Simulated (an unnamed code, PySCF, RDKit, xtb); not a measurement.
# Isomers of CH3Cl3NNb, a sample narrowed down, part 2 of 2

Which of a sample of isomers of CH3Cl3NNb is the most stable in the gas at 298.15 K, and what are its properties? The sample is small against all isomers, and the most stable one of this formula need not be in it. One structure proposed beforehand is put among the starts (marked given), to see whether the search confirms or beats it.

xtb, the unnamed code and PySCF; isolated molecules. The steps go on from the part before.

### Step 11. c432 at CCSD(T)/def2-SVP

The input, input.yaml:

```yaml
crystal:
  periodic: [false, false, false]
  atoms:
    - {symbol: C, position_ang: [0.222281, -1.395882, 1.039038]}
    - {symbol: Cl, position_ang: [-1.236905, -0.308676, -2.730912]}
    - {symbol: Cl, position_ang: [1.502230, 1.958408, -2.350004]}
    - {symbol: Cl, position_ang: [-1.000434, 2.750135, 0.118324]}
    - {symbol: N, position_ang: [-0.245957, -0.374305, 0.215494]}
    - {symbol: Nb, position_ang: [-0.208750, 0.984313, -1.128582]}
    - {symbol: H, position_ang: [-0.269703, -1.372175, 2.029839]}
    - {symbol: H, position_ang: [-0.095884, -2.356786, 0.578055]}
    - {symbol: H, position_ang: [1.321345, -1.431565, 1.152557]}
basis:
  gaussian: {orbitals: def2-SVP}
magnetization: {spin_polarized: true, initial_magnetization: 2}
correlation: {method: ccsd_t, frozen_orbitals: {H: 0, C: 1, Cl: 5, Nb: 0, "N": 1}}
scf: {omitted_lower_state_checks: [cluster_reference]}
```

Started as:

```console
$ dft run input.yaml --threads 2 --pin off --max-ram 6090MiB --events-out events.jsonl --progress --plain --runs-dir runs
```

Standard output, shortened:

```text
Warning: RAYON_NUM_THREADS=2 ignored (pool sized by the plan → 2); use --threads N
Functional definition: HF
  name "HF"
[...]
1245 factors; integrals over basis functions are off by at most 1.6e-3 eV
[...]
mean field -41594.85304215 eV, -1528.5826552949 hartree, gradient 3.0e-6 eV, S^2 2.022649; 13 other end points of the search recorded, 0 dependent functions left out
17 core orbitals not correlated: weight in the atoms' cores, before any rotation towards them, 1.000 or more for the frozen orbitals, at most 0.000 for the correlated occupied ones
reference -41594.85304215 eV, -1528.5826552949 hartree; 24, 22 occupied and 87, 89 virtual orbitals, 1245 factors
second order -26.00796279 eV of doubles, -0.00000000 eV of singles
cycle   1  -26.35292126 eV  change   -3.4e-1 eV  update   2.0e-1
[...]
cycle  21  -27.43031907 eV  change    2.6e-6 eV  update   4.9e-5
perturbative correction -1.05107260 eV, -0.0386262056 hartree
Total energy: -41623.33443382 eV, -1529.6293271334 hartree
Checks for a lower state left out: cluster_reference
```

Wall time 95 s (2 threads of AMD EPYC 9R45 (Zen 5), shared host); peak memory 2.1 GiB.

For c521b, c990 the log finds that unrestricted Hartree-Fock orbitals lie lower, a sign to watch the closed-shell reference there.

### Step 12. Putting it together

Energies in kcal/mol from c521b; G adds the thermal terms to the CCSD(T)/def2-SVP + MP2/def2-TZVPP - MP2/def2-SVP energy. The columns left of the relaxed level are at the tight-binding geometries.

| label | SMILES | spin | HF/STO-3G | r2SCAN-D4/def2-SVP | PBE0-D4/def2-SVP | HF/def2-SVP | MP2/def2-SVP | CCSD(T)/def2-SVP + MP2/def2-TZVPP - MP2/def2-SVP | G | share at equilibrium | T1 |
| --- | --- | --- | --- | --- | --- | --- | --- | --- | --- | --- | --- |
| c521b | C[N]=[Nb]([Cl])([Cl])[Cl] | singlet | 0.0 | 0.0 | 0.0 | 0.0 | 0.0 | 0.0 | 0.0 | 100.0 % | 0.018 |
| c990 | [CH3][Cl][Nb]([N])([Cl])[Cl] ‡ | singlet | 99.4 | 74.8 | 70.0 | 66.8 | 57.2 | 60.8 | 59.1 | < 0.1 % | 0.018 |
| c432 | C[N]=[Nb]([Cl])([Cl])[Cl] | triplet | 54.4 | 71.2 | 64.7 | 32.3 | 97.7 | 73.9 | 71.9 | < 0.1 % | 0.025 |

‡ marks the bonded skeleton alone, with all bonds drawn single: no Lewis structure was assigned that passes a check against the bond lengths.

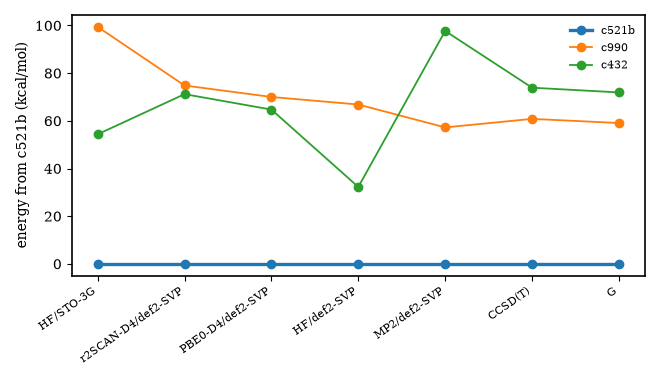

The finalists at each level, measured from c521b.

Lowest found: c521b, `C[N]=[Nb]([Cl])([Cl])[Cl]`, a singlet. Bond lengths: C1–N5 1.416 Å, Cl2–Nb6 2.299 Å, Cl3–Nb6 2.299 Å, Cl4–Nb6 2.299 Å, N5–Nb6 1.721 Å, C1–H7 1.103 Å, C1–H8 1.103 Å, C1–H9 1.103 Å. Some angles: C1–N5–Nb6 180.0°, Cl2–Nb6–Cl3 112.9°, Cl2–Nb6–Cl4 112.9°, Cl2–Nb6–N5 105.8°, Cl3–Nb6–Cl4 112.9°, Cl3–Nb6–N5 105.8°, Cl4–Nb6–N5 105.8°, N5–C1–H7 110.5°, N5–C1–H8 110.5°, N5–C1–H9 110.5°.

```xyz
9

C    -1.2220    0.3448   -1.0463
Cl   -1.7676    4.6226   -0.3818
Cl    1.4377    3.5999   -2.2165
Cl   -1.9367    3.4507   -4.0266
N    -1.0465    1.6797   -1.4837
Nb   -0.8330    3.3021   -2.0153
H    -0.2463   -0.1579   -0.9379
H    -1.7357    0.3222   -0.0706
H    -1.8278   -0.2232   -1.7721
```

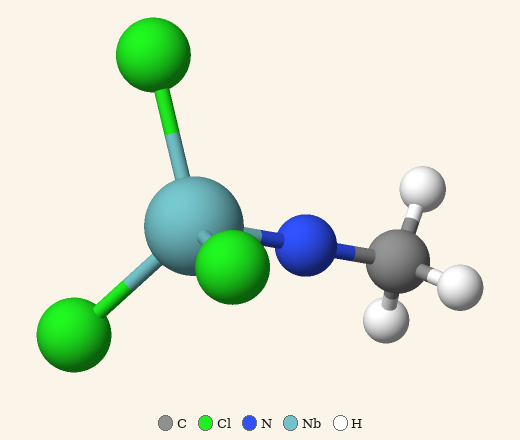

The lowest structure found, seen from a chosen angle (carbon grey, chlorine green, nitrogen blue, niobium teal, hydrogen white).

### Step 13. Density, orbitals and dipole (PBE0/def2-SVPD)

The input, input.yaml:

```yaml
crystal:
  periodic: [false, false, false]
  atoms:
    - symbol: C
      position_ang: [-1.222007, 0.344811, -1.046300]
    - symbol: Cl
      position_ang: [-1.767635, 4.622610, -0.381803]
    - symbol: Cl
      position_ang: [1.437717, 3.599871, -2.216464]
    - symbol: Cl
      position_ang: [-1.936679, 3.450693, -4.026566]
    - symbol: N
      position_ang: [-1.046451, 1.679705, -1.483690]
    - symbol: Nb
      position_ang: [-0.833035, 3.302076, -2.015256]
    - symbol: H
      position_ang: [-0.246314, -0.157899, -0.937932]
    - symbol: H
      position_ang: [-1.735735, 0.322166, -0.070592]
    - symbol: H
      position_ang: [-1.827766, -0.223247, -1.772111]
basis:
  gaussian: {orbitals: def2-SVPD}
output: {forces: true, orbitals: {seedname: orbitals}}
hamiltonian: {xc: {name: PBE0}}
```

Started as:

```console
$ dft run input.yaml --threads 2 --pin off --max-ram 6090MiB --events-out events.jsonl --progress --plain --runs-dir runs
```

Standard output, shortened:

```text
Warning: RAYON_NUM_THREADS=2 ignored (pool sized by the plan → 2); use --threads N
[... 2 set-up lines as earlier in the session ...]
[...]
1697 factors; integrals over basis functions are off by at most 1.1e-3 eV
[...]
mean field -41672.05380842 eV, -1531.4197311268 hartree, gradient 6.2e-5 eV, S^2 0.000000; 0 other end points of the search recorded, 0 dependent functions left out
[...]
reference -41672.05384995 eV, -1531.4197326530 hartree; 40, 40 occupied and 139, 139 virtual orbitals, 1697 factors
Total energy: -41672.05384995 eV, -1531.4197326530 hartree
Atom 0 at    -1.222007     0.344811    -1.046300 Å, force    -0.013618    -0.103644     0.033948 eV/Å
Atom 1 at    -1.767635     4.622610    -0.381803 Å, force    -0.038762     0.036897     0.069312 eV/Å
Atom 2 at     1.437717     3.599871    -2.216464 Å, force     0.087505    -0.003394    -0.003022 eV/Å
Atom 3 at    -1.936679     3.450693    -4.026566 Å, force    -0.045512    -0.009251    -0.074299 eV/Å
Atom 4 at    -1.046451     1.679705    -1.483690 Å, force    -0.012260    -0.093653     0.030687 eV/Å
Atom 5 at    -0.833035     3.302076    -2.015256 Å, force     0.010517     0.080498    -0.026309 eV/Å
Atom 6 at    -0.246314    -0.157899    -0.937932 Å, force    -0.035697     0.036244    -0.009597 eV/Å
Atom 7 at    -1.735735     0.322166    -0.070592 Å, force     0.022049     0.017582    -0.043371 eV/Å
Atom 8 at    -1.827766    -0.223247    -1.772111 Å, force     0.025778     0.038720     0.022651 eV/Å
Dipole moment:    -0.071642    -0.544601     0.178473 e Å
```

Wall time 4.5 s (2 threads of AMD EPYC 9R45 (Zen 5), shared host); peak memory 0.6 GiB.

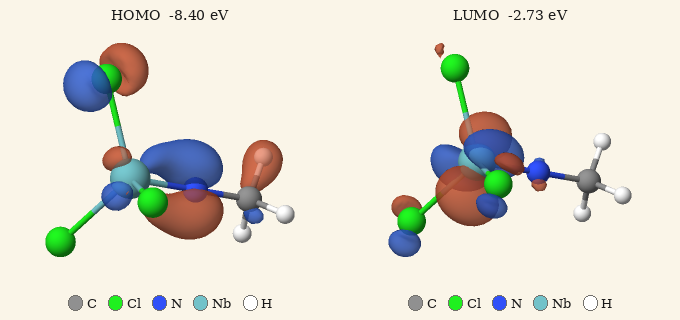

Frontier orbitals of this run, surfaces at ±0.2 Å^-3/2.

### Step 14. Electronic excitations (TD-CAM-B3LYP/def2-SVPD)

An in-house driver calls PySCF's response routines at TD-CAM-B3LYP/def2-SVPD; it has no typed input.

Standard output:

```text
coarse grid: 44840 points
cycle   1  E = -1529.5768201040  dE = -4.525e+00  |g| = 3.140e+00  |ddm| = 6.651e+00
cycle   2  E = -1527.3710340061  dE =  2.206e+00  |g| = 4.117e+00  |ddm| = 8.503e+00
cycle   3  E = -1531.8531617089  dE = -4.482e+00  |g| = 5.599e-01  |ddm| = 6.217e+00
cycle   4  E = -1531.9229245432  dE = -6.976e-02  |g| = 2.141e-01  |ddm| = 1.080e+00
cycle   5  E = -1531.9321160834  dE = -9.192e-03  |g| = 8.905e-02  |ddm| = 2.911e-01
cycle   6  E = -1531.9334055556  dE = -1.289e-03  |g| = 4.302e-02  |ddm| = 8.772e-02
cycle   7  E = -1531.9338300042  dE = -4.244e-04  |g| = 1.108e-02  |ddm| = 5.261e-02
cycle   8  E = -1531.9338659809  dE = -3.598e-05  |g| = 1.477e-03  |ddm| = 1.577e-02
cycle   9  E = -1531.9338677572  dE = -1.776e-06  |g| = 5.244e-04  |ddm| = 4.103e-03
final grid: 87960 points
cycle  10  E = -1531.9339165484  dE = -3.708e-07  |g| = 3.504e-04  |ddm| = 2.580e-03
cycle  11  E = -1531.9339165965  dE = -4.815e-08  |g| = 4.605e-04  |ddm| = 1.236e-03
cycle  12  E = -1531.9339166461  dE = -4.958e-08  |g| = 2.271e-04  |ddm| = 6.116e-04
cycle  13  E = -1531.9339166635  dE = -1.746e-08  |g| = 6.360e-05  |ddm| = 2.723e-04
cycle  14  E = -1531.9339166696  dE = -6.106e-09  |g| = 4.472e-05  |ddm| = 2.950e-04
cycle  15  E = -1531.9339166703  dE = -6.512e-10  |g| = 3.248e-06  |ddm| = 7.434e-05
converged SCF energy = -1531.9339166703

Static polarisability (au): isotropic 105.498, principal 101.175 101.179 114.142

Singlet excitations
state   eV       nm        f      main configurations
  1   4.0442    306.6   0.00000   H->L 0.43, H-1->L+1 0.43
  2   4.2481    291.9   0.00130   H->L+1 0.36, H-1->L 0.36, H-1->L+1 0.13
  3   4.2481    291.9   0.00130   H-1->L+1 0.36, H->L 0.36, H->L+1 0.13
  4   4.3141    287.4   0.01070   H-1->L 0.41, H->L+1 0.41
  5   5.3971    229.7   0.00000   H-1->L+3 0.28, H->L+4 0.28, H->L+3 0.16
  6   5.5948    221.6   0.00524   H-2->L 0.29, H->L+4 0.27, H-1->L+3 0.27
  7   5.5948    221.6   0.00524   H-2->L+1 0.29, H-1->L+4 0.27, H->L+3 0.27
  8   5.6475    219.5   0.00693   H-2->L+1 0.28, H->L+4 0.10, H-1->L+3 0.10

Triplet excitations (Tamm-Dancoff, eV): 3.7706 3.8948 3.8948
```

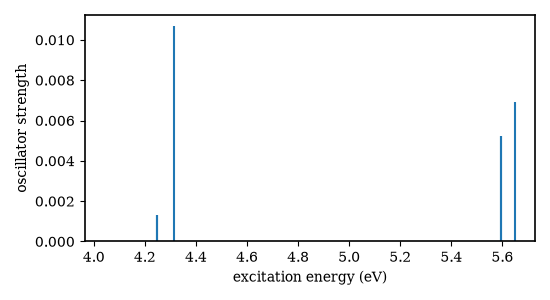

Vertical excitations as sticks.

The roots found:

| excited state | energy (eV) | strength |
| --- | --- | --- |
| 1 | 4.044 | 0.0000 |
| 2 | 4.248 | 0.0013 |
| 3 | 4.248 | 0.0013 |
| 4 | 4.314 | 0.0107 |
| 5 | 5.397 | 0.0000 |
| 6 | 5.595 | 0.0052 |
| 7 | 5.595 | 0.0052 |
| 8 | 5.647 | 0.0069 |

### Step 15. The cation at the same geometry (PBE0/def2-SVPD)

The input, input.yaml:

```yaml
crystal:
  periodic: [false, false, false]
  atoms:
    - {symbol: C, position_ang: [-1.222007, 0.344811, -1.046300]}
    - {symbol: Cl, position_ang: [-1.767635, 4.622610, -0.381803]}
    - {symbol: Cl, position_ang: [1.437717, 3.599871, -2.216464]}
    - {symbol: Cl, position_ang: [-1.936679, 3.450693, -4.026566]}
    - {symbol: "N", position_ang: [-1.046451, 1.679705, -1.483690]}
    - {symbol: Nb, position_ang: [-0.833035, 3.302076, -2.015256]}
    - {symbol: H, position_ang: [-0.246314, -0.157899, -0.937932]}
    - {symbol: H, position_ang: [-1.735735, 0.322166, -0.070592]}
    - {symbol: H, position_ang: [-1.827766, -0.223247, -1.772111]}
basis:
  gaussian:
    orbitals: def2-SVPD
magnetization:
  spin_polarized: true
  initial_magnetization: 1
hamiltonian:
  xc: pbe0
total_charge: 1
```

Started as:

```console
$ dft run input.yaml --threads 2 --pin off --max-ram 6090MiB --events-out events.jsonl --progress --plain --runs-dir runs
```

Standard output:

```text
Warning: RAYON_NUM_THREADS=2 ignored (pool sized by the plan → 2); use --threads N
[... 2 set-up lines as earlier in the session ...]
  parameter a = 0.25
  parameter kappa = 0.804
  parameter beta = 0.06672455060314922
  exchange = (1 - a)*pbe_x(kappa = kappa, mu = beta*pi^2/3) + a*exact_x
  correlation = pbe_c(beta = beta)
1716 factors; their error is unknown
mean field evaluation 1: about -41645.4406 eV, gradient 5.8e1 eV
mean field evaluation 2: about -41500.0857 eV, gradient 1.6e2 eV
mean field evaluation 4: about -41654.5687 eV, gradient 3.9e1 eV
mean field evaluation 8: about -41661.7491 eV, gradient 3.5e-1 eV
mean field evaluation 16: about -41661.9921 eV, gradient 5.9e-3 eV
mean field evaluation 32: about -41661.9924 eV, gradient 1.6e-3 eV
mean field evaluation 64: about -41661.9917 eV, gradient 1.4e-1 eV
mean field -41661.99241704 eV, -1531.0499818136 hartree, gradient 7.3e-6 eV, S^2 0.763622; 3 other end points of the search recorded, 0 dependent functions left out
reference -41661.99246352 eV, -1531.0499835217 hartree; 40, 39 occupied and 139, 140 virtual orbitals, 1716 factors
Total energy: -41661.99246352 eV, -1531.0499835217 hartree
```

Run time: 1.8 min. Hardware: 2 threads of AMD EPYC 9R45 (Zen 5), shared host; peak memory 1.3 GiB.

Difference from the parent: 10.06 eV.

### Step 16. The anion at the same geometry (PBE0/def2-SVPD)

Edit input.yaml of step 15 so:

```diff
@@ -7,3 +7,3 @@
     - {symbol: Cl, position_ang: [-1.936679, 3.450693, -4.026566]}
-    - {symbol: "N", position_ang: [-1.046451, 1.679705, -1.483690]}
+    - {symbol: N, position_ang: [-1.046451, 1.679705, -1.483690]}
     - {symbol: Nb, position_ang: [-0.833035, 3.302076, -2.015256]}
@@ -13,9 +13,6 @@
 basis:
-  gaussian:
-    orbitals: def2-SVPD
-magnetization:
-  spin_polarized: true
-  initial_magnetization: 1
-hamiltonian:
-  xc: pbe0
-total_charge: 1
+  gaussian: {orbitals: def2-SVPD}
+total_charge: -1
+magnetization: {spin_polarized: true, initial_magnetization: 1}
+hamiltonian: {xc: {name: PBE0}}
+scf: {lower_state_search: "off"}
```

Started as:

```console
$ dft run input.yaml --threads 2 --pin off --max-ram 6090MiB --events-out events.jsonl --progress --plain --runs-dir runs
```

Standard output, shortened:

```text
Warning: RAYON_NUM_THREADS=2 ignored (pool sized by the plan → 2); use --threads N
[... 2 set-up lines as earlier in the session ...]
[...]
1697 factors; integrals over basis functions are off by at most 1.1e-3 eV
[...]
mean field -41673.23922258 eV, -1531.4632942936 hartree, gradient 4.2e-6 eV, S^2 0.755161; 0 other end points of the search recorded, 0 dependent functions left out
reference -41673.23926045 eV, -1531.4632956856 hartree; 41, 40 occupied and 138, 139 virtual orbitals, 1697 factors
Total energy: -41673.23926045 eV, -1531.4632956856 hartree
Checks for a lower state left out: stability, starts, cluster_reference, orbital_swaps, neighbouring_geometries, increment
```

Run time: 6.9 s. Hardware: 2 threads of AMD EPYC 9R45 (Zen 5), shared host; peak memory 0.81 GiB.

Parent less the species with the added electron: 1.19 eV.

### Step 17. The triplet at the same geometry (PBE0/def2-SVPD)

The input, input.yaml:

```yaml
basis:
  gaussian:
    orbitals: def2-SVPD
crystal:
  periodic: [false, false, false]
  atoms:
    - {symbol: C, position_ang: [-1.222007, 0.344811, -1.046300]}
    - {symbol: Cl, position_ang: [-1.767635, 4.622610, -0.381803]}
    - {symbol: Cl, position_ang: [1.437717, 3.599871, -2.216464]}
    - {symbol: Cl, position_ang: [-1.936679, 3.450693, -4.026566]}
    - {symbol: "N", position_ang: [-1.046451, 1.679705, -1.483690]}
    - {symbol: Nb, position_ang: [-0.833035, 3.302076, -2.015256]}
    - {symbol: H, position_ang: [-0.246314, -0.157899, -0.937932]}
    - {symbol: H, position_ang: [-1.735735, 0.322166, -0.070592]}
    - {symbol: H, position_ang: [-1.827766, -0.223247, -1.772111]}
total_charge: 0
magnetization:
  spin_polarized: true
  initial_magnetization: 2
hamiltonian:
  xc: {name: PBE0}
```

Started as:

```console
$ dft run input.yaml --threads 2 --pin off --max-ram 6090MiB --events-out events.jsonl --progress --plain --runs-dir runs
```

Standard output, shortened:

```text
Warning: RAYON_NUM_THREADS=2 ignored (pool sized by the plan → 2); use --threads N
[... 7 set-up lines as earlier in the session ...]
1697 factors; integrals over basis functions are off by at most 1.1e-3 eV
mean field evaluation 1: about -41660.1016 eV, gradient 4.1e1 eV
mean field evaluation 2: about -41610.2674 eV, gradient 1.1e2 eV
mean field evaluation 4: about -41667.4151 eV, gradient 1.3e1 eV
mean field evaluation 8: about -41668.3691 eV, gradient 3.0e-1 eV
mean field evaluation 16: about -41668.4732 eV, gradient 5.9e-2 eV
mean field evaluation 32: about -41668.5111 eV, gradient 4.5e-5 eV
mean field evaluation 64: about -41668.3383 eV, gradient 1.8e0 eV
mean field -41668.51109276 eV, -1531.2895387275 hartree, gradient 6.0e-6 eV, S^2 2.006906; 6 other end points of the search recorded, 0 dependent functions left out
reference -41668.51113379 eV, -1531.2895402355 hartree; 41, 39 occupied and 138, 140 virtual orbitals, 1697 factors
Total energy: -41668.51113379 eV, -1531.2895402355 hartree
```

Wall time 31 s (2 threads of AMD EPYC 9R45 (Zen 5), shared host); peak memory 0.98 GiB.

It lies 3.54 eV above the singlet.

### Step 18. Results

What follows sums up all 2 parts.

```
                                           quantity                                                                                                               value
                             lowest structure found                                                                                  C[N]=[Nb]([Cl])([Cl])[Cl], singlet
                                      next finalist                                                  [CH3][Cl][Nb]([N])([Cl])[Cl] ‡, singlet, 59.1 kcal/mol higher in G
          share at equilibrium, among the finalists                                                                                                             100.0 %
                                             funnel  6 starts, 3 minima at GFN2-xTB from these starts (4 with those found later), 4 screening runs, 3 relaxed, 3 ranked
                     dipole moment (PBE0/def2-SVPD)                                                                                                              2.77 D
                       HOMO energy (PBE0/def2-SVPD)                                                                                                            -8.40 eV
                       LUMO energy (PBE0/def2-SVPD)                                                                                                            -2.73 eV
                     HOMO–LUMO gap (PBE0/def2-SVPD)                                                                                                             5.66 eV
         lowest excitation (TD-CAM-B3LYP/def2-SVPD)                                                                                                 4.04 eV (f = 0.000)
lowest triplet excitation, same level, Tamm-Dancoff                                                                                                             3.77 eV
                         vertical ionisation energy                                                                                                            10.06 eV
                         vertical electron affinity                                                                                                             1.19 eV
                      vertical triplet less singlet                                                                                                            +3.54 eV
```

What this shows: The lowest structure found is `C[N]=[Nb]([Cl])([Cl])[Cl]`. The margin of 59.1 kcal/mol over the next finalist is beyond the usual error of the last level; it says nothing of structures that weren't ranked. HF/STO-3G, r2SCAN-D4/def2-SVP, PBE0-D4/def2-SVP, HF/def2-SVP and MP2/def2-SVP already put its bonding pattern lowest among the structures in one piece. Spin-orbit coupling, which matters for elements this heavy, is left out. The structure proposed beforehand is the winner. Lowest found is not proven lowest: the search is finite, and each finalist counts with one conformer. Only 1 drawn pattern was tried, so whole families of isomers are missing, and the result ranks this sample alone.

‡ marks the bonded skeleton alone, with all bonds drawn single: no Lewis structure was assigned that passes a check against the bond lengths.
